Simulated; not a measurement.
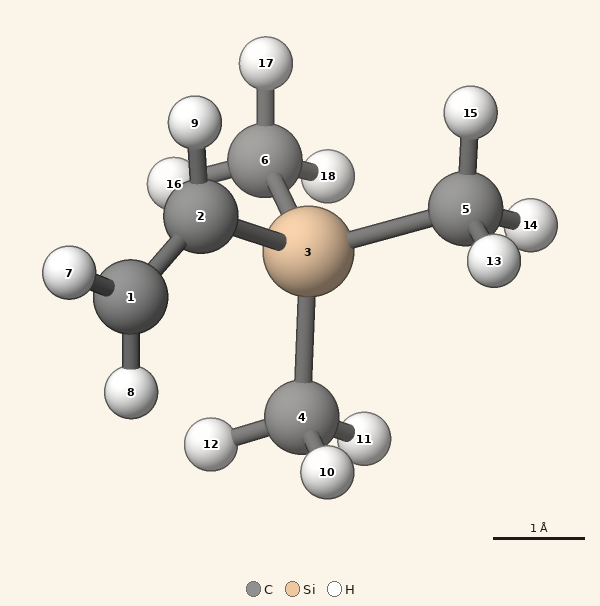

**Figure 1.** The starting structure (ball-and-stick view, seen at a tilt; atoms are numbered from 1 in the order of the input).

**C₅H₁₂Si: geometry relaxation**

C₅H₁₂Si, computed with HF/STO-3G, RHF.

The geometry comes from this level: PBE0-D4/def2-TZVP. Figures and captions count atoms from 1; the log counts them from 0 in places.

**The input**
```yaml
crystal:
  periodic: [false, false, false]
  atoms:
    - symbol: C
      position_ang: [-2.463470, -0.560850, 0.441110]
    - symbol: C
      position_ang: [-1.600000, 0.041460, -0.372240]
    - symbol: Si
      position_ang: [0.250010, 0.097990, -0.111240]
    - symbol: C
      position_ang: [0.693770, -0.817270, 1.461280]
    - symbol: C
      position_ang: [0.791320, 1.889350, 0.012330]
    - symbol: C
      position_ang: [1.095130, -0.702450, -1.581740]
    - symbol: H
      position_ang: [-3.533840, -0.570330, 0.252000]
    - symbol: H
      position_ang: [-2.138230, -1.076560, 1.340760]
    - symbol: H
      position_ang: [-2.008990, 0.536650, -1.254490]
    - symbol: H
      position_ang: [0.218540, -0.365270, 2.335650]
    - symbol: H
      position_ang: [1.775050, -0.792910, 1.621980]
    - symbol: H
      position_ang: [0.389440, -1.865980, 1.413780]
    - symbol: H
      position_ang: [0.321910, 2.383320, 0.866720]
    - symbol: H
      position_ang: [1.875770, 1.963820, 0.132240]
    - symbol: H
      position_ang: [0.516990, 2.446350, -0.887640]
    - symbol: H
      position_ang: [0.807560, -1.752570, -1.676110]
    - symbol: H
      position_ang: [0.825840, -0.197420, -2.513330]
    - symbol: H
      position_ang: [2.183160, -0.657310, -1.481070]
basis:
  gaussian: {orbitals: STO-3G}
hamiltonian: {xc: hf}
relax: {f_tol: 0.002}
output: {orbitals: {seedname: orbitals}}
```

Machine: 1 thread of Intel Xeon (Granite Rapids), 32 GiB of memory available, shared host.

Launch command:
```bash
dft run run.yaml --threads 1 --pin off --max-ram 3480MiB --events-out events.jsonl --progress --plain --runs-dir runs
```

**What the program printed**
```
The last accepted step is kept in runs//last_step.txt (removed where the run ends without a failure and the disk answers)
Functional definition: HF
  name "HF"
  exchange = exact_x
  correlation = 0
668 factors; integrals over basis functions are off by at most 1.6e-5 eV
mean field evaluation 1: about -13050.8399 eV, gradient 1.5e1 eV
mean field evaluation 2: about -13050.9881 eV, gradient 1.5e1 eV
mean field evaluation 4: about -13051.8847 eV, gradient 2.9e-1 eV
mean field evaluation 8: about -13051.8843 eV, gradient 1.8e-5 eV
mean field -13051.88425545 eV, -479.6478995027 hartree, gradient 2.2e-5 eV, S^2 0.000000; 0 other end points of the search recorded, 0 dependent functions left out
the calculation of the forces begins
reference -13051.88425545 eV, -479.6478995027 hartree; 28, 28 occupied and 18, 18 virtual orbitals, 668 factors
relax step   1: F+E_penalty+E_count = -13051.88425545 eV  Δ(F+E_penalty+E_count) = +0.000e0 eV  max|allowed force component| = 1.101e0 eV/Å  Δτ_max = 0.0000 Å  (27 SCF iters, accepted)
these checks for a lower state are left out or cut short: starts, cluster_reference, orbital_swaps, neighbouring_geometries, increment
668 factors; integrals over basis functions are off by at most 1.6e-5 eV
mean field evaluation 16: about -13051.9393 eV, gradient 4.6e-6 eV
mean field -13051.93926519 eV, -479.6499210737 hartree, gradient 4.6e-6 eV, S^2 0.000000; 0 other end points of the search recorded, 0 dependent functions left out
the calculation of the forces begins
reference -13051.93926519 eV, -479.6499210737 hartree; 28, 28 occupied and 18, 18 virtual orbitals, 668 factors
relax step   2: F+E_penalty+E_count = -13051.93926519 eV  Δ(F+E_penalty+E_count) = -5.501e-2 eV  max|allowed force component| = 9.349e-2 eV/Å  Δτ_max = 0.0294 Å  (25 SCF iters, accepted)
these checks for a lower state are left out or cut short: starts, cluster_reference, orbital_swaps, neighbouring_geometries, increment
668 factors; integrals over basis functions are off by at most 1.6e-5 eV
mean field -13051.94078247 eV, -479.6499768327 hartree, gradient 5.2e-6 eV, S^2 0.000000; 0 other end points of the search recorded, 0 dependent functions left out
the calculation of the forces begins
reference -13051.94078247 eV, -479.6499768327 hartree; 28, 28 occupied and 18, 18 virtual orbitals, 668 factors
relax step   3: F+E_penalty+E_count = -13051.94078247 eV  Δ(F+E_penalty+E_count) = -1.517e-3 eV  max|allowed force component| = 5.064e-2 eV/Å  Δτ_max = 0.0165 Å  (24 SCF iters, accepted)
these checks for a lower state are left out or cut short: starts, cluster_reference, orbital_swaps, neighbouring_geometries, increment
668 factors; integrals over basis functions are off by at most 1.6e-5 eV
mean field -13051.94097974 eV, -479.6499840819 hartree, gradient 5.0e-6 eV, S^2 0.000000; 0 other end points of the search recorded, 0 dependent functions left out
the calculation of the forces begins
reference -13051.94097974 eV, -479.6499840819 hartree; 28, 28 occupied and 18, 18 virtual orbitals, 668 factors
relax step   4: F+E_penalty+E_count = -13051.94097974 eV  Δ(F+E_penalty+E_count) = -1.973e-4 eV  max|allowed force component| = 2.887e-2 eV/Å  Δτ_max = 0.0059 Å  (25 SCF iters, accepted)
these checks for a lower state are left out or cut short: starts, cluster_reference, orbital_swaps, neighbouring_geometries, increment
668 factors; integrals over basis functions are off by at most 1.6e-5 eV
mean field evaluation 32: about -13051.8070 eV, gradient 9.4e-5 eV
mean field -13051.94097974 eV, -479.6499840821 hartree, gradient 5.1e-6 eV, S^2 0.000000; 0 other end points of the search recorded, 0 dependent functions left out
the calculation of the forces begins
reference -13051.94097974 eV, -479.6499840821 hartree; 28, 28 occupied and 18, 18 virtual orbitals, 668 factors
relax step   5: F+E_penalty+E_count = -13051.94097974 eV  Δ(F+E_penalty+E_count) = -5.335e-9 eV  max|allowed force component| = 2.879e-2 eV/Å  Δτ_max = 0.0002 Å  (26 SCF iters, accepted)
these checks for a lower state are left out or cut short: starts, cluster_reference, orbital_swaps, neighbouring_geometries, increment
668 factors; integrals over basis functions are off by at most 1.6e-5 eV
mean field -13051.94099498 eV, -479.6499846422 hartree, gradient 5.1e-6 eV, S^2 0.000000; 0 other end points of the search recorded, 0 dependent functions left out
the calculation of the forces begins
reference -13051.94099498 eV, -479.6499846422 hartree; 28, 28 occupied and 18, 18 virtual orbitals, 668 factors
relax step   6: F+E_penalty+E_count = -13051.94099498 eV  Δ(F+E_penalty+E_count) = -1.524e-5 eV  max|allowed force component| = 1.435e-2 eV/Å  Δτ_max = 0.0035 Å  (26 SCF iters, accepted)
these checks for a lower state are left out or cut short: starts, cluster_reference, orbital_swaps, neighbouring_geometries, increment
668 factors; integrals over basis functions are off by at most 1.6e-5 eV
mean field -13051.94102199 eV, -479.6499856347 hartree, gradient 5.1e-6 eV, S^2 0.000000; 0 other end points of the search recorded, 0 dependent functions left out
the calculation of the forces begins
reference -13051.94102199 eV, -479.6499856347 hartree; 28, 28 occupied and 18, 18 virtual orbitals, 668 factors
relax step   7: F+E_penalty+E_count = -13051.94102199 eV  Δ(F+E_penalty+E_count) = -2.701e-5 eV  max|allowed force component| = 2.954e-3 eV/Å  Δτ_max = 0.0017 Å  (25 SCF iters, accepted)
these checks for a lower state are left out or cut short: starts, cluster_reference, orbital_swaps, neighbouring_geometries, increment
668 factors; integrals over basis functions are off by at most 1.6e-5 eV
mean field -13051.94102425 eV, -479.6499857177 hartree, gradient 5.1e-6 eV, S^2 0.000000; 0 other end points of the search recorded, 0 dependent functions left out
the calculation of the forces begins
reference -13051.94102425 eV, -479.6499857177 hartree; 28, 28 occupied and 18, 18 virtual orbitals, 668 factors
relax step   8: F+E_penalty+E_count = -13051.94102425 eV  Δ(F+E_penalty+E_count) = -2.258e-6 eV  max|allowed force component| = 8.190e-4 eV/Å  Δτ_max = 0.0014 Å  (25 SCF iters, accepted)
668 factors; integrals over basis functions are off by at most 1.6e-5 eV
mean field evaluation 64: about -13051.9410 eV, gradient 5.1e-6 eV
```

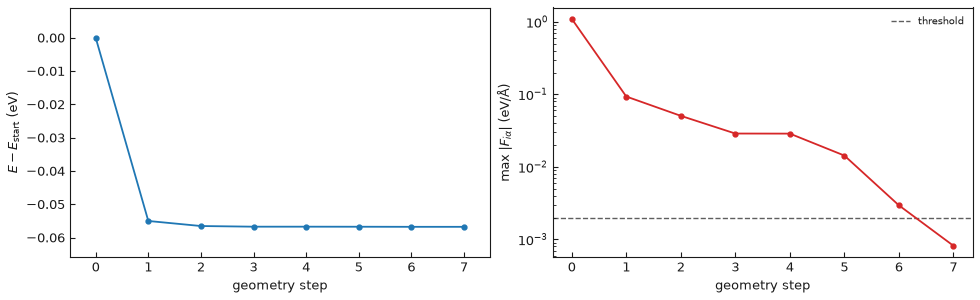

**Figure 2.** Progress of the relaxation, step by step (the first geometry is step 0 here and step 1 in the log).

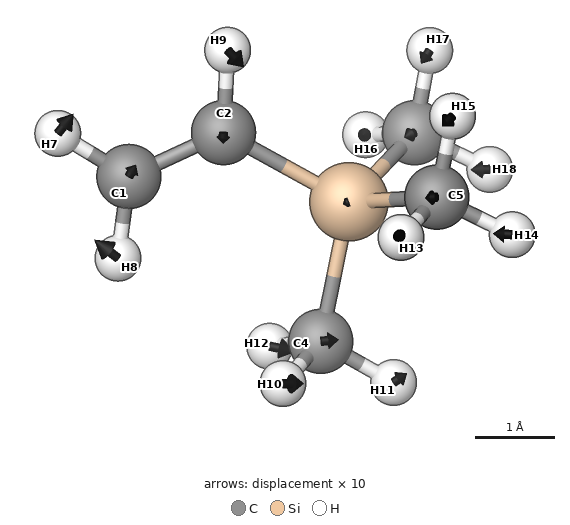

**Figure 3.** The starting structure with the displacements as black arrows, magnified 10 times (ball-and-stick view, seen at a tilt). The two geometries are laid on each other by the best rigid fit. After 7 geometry steps the energy has fallen by 0.057 eV. Largest force component: 1.1 eV/Å at the start, 0.00082 eV/Å at the end. The atom that moves furthest after the best rigid fit is H8 (0.040 Å). By element the largest moves are H 0.040 Å, C 0.024 Å, Si 0.008 Å. Among the contacts that change: C1–C2 1.330 → 1.309 Å, C2–Si3 1.869 → 1.857 Å, Si3–C5 1.875 → 1.864 Å. (Atoms are counted from 1 in the order of the input.)

```
mean field -13051.94102425 eV, -479.6499857177 hartree, gradient 5.1e-6 eV, S^2 0.000000; 1 other end points of the search recorded, 0 dependent functions left out
the calculation of the forces begins
reference -13051.94102425 eV, -479.6499857177 hartree; 28, 28 occupied and 18, 18 virtual orbitals, 668 factors
Total energy: -13051.94102425 eV, -479.6499857177 hartree
Atom 0 at    -2.461925    -0.550686     0.426059 Å, force    -0.000511    -0.000758     0.000254 eV/Å
Atom 1 at    -1.594252     0.034582    -0.360099 Å, force    -0.000048    -0.000392    -0.000275 eV/Å
Atom 2 at     0.244105     0.094153    -0.106508 Å, force     0.000462    -0.000308    -0.000048 eV/Å
Atom 3 at     0.714331    -0.809701     1.452605 Å, force    -0.000458    -0.000153     0.000043 eV/Å
Atom 4 at     0.780665     1.875587     0.014901 Å, force     0.000571     0.000373    -0.000335 eV/Å
Atom 5 at     1.082682    -0.700736    -1.569753 Å, force     0.000694     0.000342    -0.000408 eV/Å
Atom 6 at    -3.526486    -0.552009     0.225355 Å, force     0.000300    -0.000171    -0.000112 eV/Å
Atom 7 at    -2.176743    -1.073633     1.330381 Å, force    -0.000116     0.000819    -0.000023 eV/Å
Atom 8 at    -1.979934     0.532056    -1.242642 Å, force     0.000059     0.000624     0.000361 eV/Å
Atom 9 at     0.247102    -0.369503     2.323717 Å, force     0.000172     0.000043     0.000087 eV/Å
Atom 10 at     1.785026    -0.780176     1.608019 Å, force    -0.000142     0.000134    -0.000177 eV/Å
Atom 11 at     0.420113    -1.850275     1.413114 Å, force     0.000264     0.000048    -0.000043 eV/Å
Atom 12 at     0.318336     2.370827     0.858829 Å, force    -0.000057     0.000173    -0.000204 eV/Å
Atom 13 at     1.853161     1.954531     0.137391 Å, force    -0.000264    -0.000037     0.000438 eV/Å
Atom 14 at     0.512560     2.429432    -0.875438 Å, force    -0.000334    -0.000357     0.000115 eV/Å
Atom 15 at     0.800546    -1.740733    -1.669918 Å, force    -0.000047     0.000135    -0.000197 eV/Å
Atom 16 at     0.820684    -0.201144    -2.493386 Å, force    -0.000349    -0.000010     0.000368 eV/Å
Atom 17 at     2.159990    -0.662552    -1.472639 Å, force    -0.000195    -0.000504     0.000156 eV/Å
Dipole moment:     0.047926     0.010584    -0.008068 e Å
```

**Trajectory as extended XYZ (Å, eV, eV/Å), 6 of the 8 frames kept, from step=1 to step=8**
```
18
Properties=species:S:1:pos:R:3:forces:R:3 step=1 energy=-13051.88426
C    -2.4635   -0.5608    0.4411    1.1011   0.7416  -0.9949
C    -1.6000    0.0415   -0.3722   -0.9343  -0.6472   0.8736
Si    0.2500    0.0980   -0.1112   -0.1803   0.0390  -0.0981
C     0.6938   -0.8173    1.4613    0.1684  -0.0462   0.1056
C     0.7913    1.8894    0.0123    0.0655   0.1064  -0.0016
C     1.0951   -0.7025   -1.5817    0.0822  -0.0349  -0.0874
H    -3.5338   -0.5703    0.2520    0.1780  -0.0371   0.0951
H    -2.1382   -1.0766    1.3408   -0.1961   0.0652  -0.1433
H    -2.0090    0.5366   -1.2545    0.1645  -0.1366   0.2529
H     0.2185   -0.3653    2.3356    0.2140  -0.2328  -0.3802
H     1.7751   -0.7929    1.6220   -0.4863  -0.0455  -0.0150
H     0.3894   -1.8660    1.4138    0.1341   0.4730   0.0537
H     0.3219    2.3833    0.8667    0.2439  -0.1701  -0.3755
H     1.8758    1.9638    0.1322   -0.5027   0.0173  -0.0324
H     0.5170    2.4463   -0.8876    0.1338  -0.2277   0.4194
H     0.8076   -1.7526   -1.6761    0.1711   0.4476   0.0038
H     0.8258   -0.1974   -2.5133    0.1368  -0.2480   0.4063
H     2.1832   -0.6573   -1.4811   -0.4938  -0.0638  -0.0820
18
Properties=species:S:1:pos:R:3:forces:R:3 step=2 energy=-13051.93927
C    -2.4621   -0.5515    0.4265    0.0297  -0.0064   0.0204
C    -1.6021    0.0366   -0.3649    0.0905   0.0287  -0.0308
Si    0.2391    0.0954   -0.1093    0.0935   0.0080   0.0031
C     0.7111   -0.8097    1.4520   -0.0471   0.0015  -0.0112
C     0.7833    1.8771    0.0168   -0.0330  -0.0086  -0.0292
C     1.0858   -0.7025   -1.5699   -0.0369   0.0240  -0.0092
H    -3.5275   -0.5560    0.2313   -0.0082  -0.0236   0.0344
H    -2.1609   -1.0709    1.3276   -0.0735  -0.0146   0.0093
H    -1.9967    0.5323   -1.2452    0.0517  -0.0006   0.0117
H     0.2436   -0.3685    2.3230    0.0040  -0.0046  -0.0089
H     1.7819   -0.7845    1.6114   -0.0268   0.0206  -0.0380
H     0.4139   -1.8498    1.4129    0.0025   0.0106   0.0001
H     0.3259    2.3736    0.8632   -0.0048  -0.0234  -0.0109
H     1.8567    1.9557    0.1353   -0.0182  -0.0308  -0.0045
H     0.5130    2.4338   -0.8717    0.0047  -0.0059   0.0135
H     0.8095   -1.7446   -1.6690   -0.0098   0.0191   0.0152
H     0.8218   -0.2066   -2.4955    0.0050  -0.0085   0.0118
H     2.1636   -0.6599   -1.4744   -0.0234   0.0143   0.0233
18
Properties=species:S:1:pos:R:3:forces:R:3 step=4 energy=-13051.94098
C    -2.4611   -0.5518    0.4256    0.0107   0.0289   0.0028
C    -1.5946    0.0348   -0.3610   -0.0045  -0.0132   0.0056
Si    0.2437    0.0944   -0.1070   -0.0006  -0.0027  -0.0009
C     0.7126   -0.8096    1.4521    0.0016   0.0011  -0.0011
C     0.7811    1.8753    0.0149   -0.0021   0.0000  -0.0001
C     1.0832   -0.7005   -1.5694   -0.0004   0.0000   0.0001
H    -3.5261   -0.5518    0.2277   -0.0025  -0.0099  -0.0058
H    -2.1737   -1.0733    1.3300   -0.0051  -0.0082   0.0008
H    -1.9807    0.5323   -1.2432   -0.0030   0.0036  -0.0014
H     0.2457   -0.3688    2.3230   -0.0006  -0.0004   0.0034
H     1.7833   -0.7809    1.6076    0.0022  -0.0006   0.0016
H     0.4175   -1.8499    1.4125   -0.0002  -0.0029   0.0016
H     0.3206    2.3698    0.8603   -0.0003   0.0028   0.0013
H     1.8538    1.9535    0.1353    0.0018   0.0017   0.0008
H     0.5113    2.4299   -0.8743    0.0002   0.0029  -0.0020
H     0.8035   -1.7412   -1.6678    0.0001  -0.0023  -0.0018
H     0.8195   -0.2028   -2.4935    0.0004   0.0006  -0.0034
H     2.1604   -0.6594   -1.4727    0.0023  -0.0014  -0.0014
18
Properties=species:S:1:pos:R:3:forces:R:3 step=5 energy=-13051.94098
C    -2.4611   -0.5519    0.4256    0.0107   0.0288   0.0024
C    -1.5946    0.0348   -0.3610   -0.0045  -0.0132   0.0053
Si    0.2437    0.0944   -0.1070   -0.0006  -0.0027  -0.0009
C     0.7126   -0.8096    1.4521    0.0016   0.0011  -0.0012
C     0.7811    1.8753    0.0149   -0.0021   0.0000  -0.0001
C     1.0832   -0.7005   -1.5694   -0.0004   0.0000   0.0001
H    -3.5261   -0.5517    0.2277   -0.0025  -0.0099  -0.0059
H    -2.1737   -1.0735    1.3299   -0.0051  -0.0082   0.0015
H    -1.9807    0.5324   -1.2431   -0.0030   0.0039  -0.0013
H     0.2457   -0.3687    2.3230   -0.0006  -0.0004   0.0034
H     1.7833   -0.7810    1.6076    0.0023  -0.0006   0.0016
H     0.4175   -1.8498    1.4126   -0.0002  -0.0030   0.0016
H     0.3207    2.3698    0.8602   -0.0004   0.0028   0.0013
H     1.8538    1.9535    0.1353    0.0018   0.0017   0.0008
H     0.5113    2.4299   -0.8743    0.0002   0.0029  -0.0020
H     0.8035   -1.7412   -1.6678    0.0001  -0.0023  -0.0018
H     0.8195   -0.2028   -2.4935    0.0004   0.0006  -0.0034
H     2.1604   -0.6595   -1.4727    0.0023  -0.0014  -0.0014
18
Properties=species:S:1:pos:R:3:forces:R:3 step=7 energy=-13051.94102
C    -2.4622   -0.5507    0.4259    0.0012  -0.0012   0.0022
C    -1.5942    0.0345   -0.3600   -0.0016   0.0018  -0.0030
Si    0.2442    0.0941   -0.1064   -0.0019  -0.0010   0.0014
C     0.7142   -0.8097    1.4527    0.0005   0.0003  -0.0004
C     0.7809    1.8755    0.0149   -0.0009  -0.0001   0.0001
C     1.0828   -0.7007   -1.5697   -0.0003  -0.0001   0.0001
H    -3.5268   -0.5521    0.2249    0.0020   0.0006  -0.0002
H    -2.1772   -1.0735    1.3303   -0.0007  -0.0007   0.0007
H    -1.9799    0.5321   -1.2425    0.0011   0.0005  -0.0009
H     0.2472   -0.3693    2.3238    0.0000  -0.0003   0.0003
H     1.7849   -0.7805    1.6080    0.0000   0.0000   0.0001
H     0.4197   -1.8502    1.4132    0.0001  -0.0002   0.0003
H     0.3194    2.3706    0.8594   -0.0003  -0.0001  -0.0003
H     1.8535    1.9544    0.1363    0.0003   0.0003   0.0001
H     0.5118    2.4295   -0.8750    0.0003   0.0003  -0.0001
H     0.8018   -1.7410   -1.6693   -0.0005   0.0003  -0.0001
H     0.8198   -0.2017   -2.4934    0.0004   0.0000  -0.0003
H     2.1601   -0.6613   -1.4731    0.0002  -0.0002  -0.0003
18
Properties=species:S:1:pos:R:3:forces:R:3 step=8 energy=-13051.94102
C    -2.4619   -0.5507    0.4261   -0.0005  -0.0008   0.0003
C    -1.5943    0.0346   -0.3601    0.0000  -0.0004  -0.0003
Si    0.2441    0.0942   -0.1065    0.0005  -0.0003   0.0000
C     0.7143   -0.8097    1.4526   -0.0005  -0.0002   0.0000
C     0.7807    1.8756    0.0149    0.0006   0.0004  -0.0003
C     1.0827   -0.7007   -1.5698    0.0007   0.0003  -0.0004
H    -3.5265   -0.5520    0.2254    0.0003  -0.0002  -0.0001
H    -2.1767   -1.0736    1.3304   -0.0001   0.0008   0.0000
H    -1.9799    0.5321   -1.2426    0.0001   0.0006   0.0004
H     0.2471   -0.3695    2.3237    0.0002   0.0000   0.0001
H     1.7850   -0.7802    1.6080   -0.0001   0.0001  -0.0002
H     0.4201   -1.8503    1.4131    0.0003   0.0000   0.0000
H     0.3183    2.3708    0.8588   -0.0001   0.0002  -0.0002
H     1.8532    1.9545    0.1374   -0.0003   0.0000   0.0004
H     0.5126    2.4294   -0.8754   -0.0003  -0.0004   0.0001
H     0.8005   -1.7407   -1.6699    0.0000   0.0001  -0.0002
H     0.8207   -0.2011   -2.4934   -0.0003   0.0000   0.0004
H     2.1600   -0.6626   -1.4726   -0.0002  -0.0005   0.0002
```

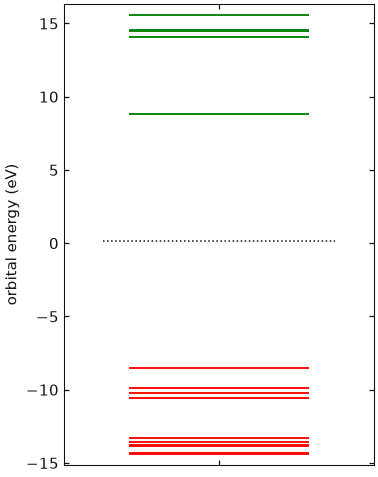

**Figure 4.** Orbital energies near the frontier; the dotted line parts filled from empty levels, and levels within 0.02 eV of each other stand side by side. Highest filled −8.54 eV, lowest empty 8.82 eV, 17.36 eV apart.

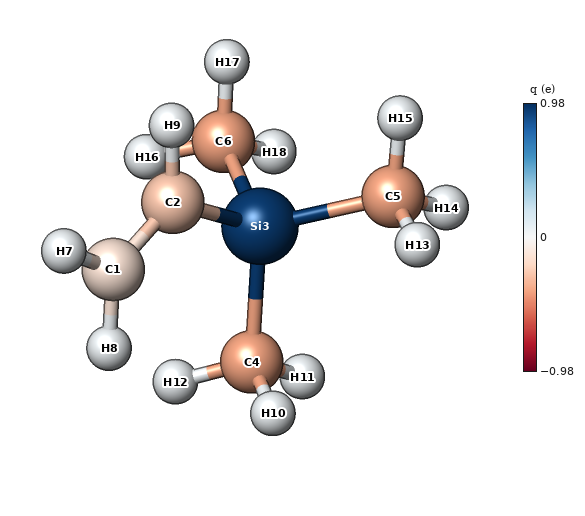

**Figure 5.** Mulliken charges, as the colour of each atom (ball-and-stick view, seen at a tilt; atoms are numbered from 1 in the order of the input). By element: C −0.38 to −0.13, Si +0.93 and H +0.05 e.

**Key numbers**

| quantity | value |
| --- | --- |
| outcome | converged |
| total energy | −479.649986 hartree |
| basis functions | 46 |
| largest force | 0.001 eV/Å |
| SCF solution under orbital rotations | stable |
| HOMO | −8.54 eV |
| LUMO | 8.82 eV |
| dipole moment | 0.24 D |
| wall time | 9 s |
| peak memory | 0.12 GiB |
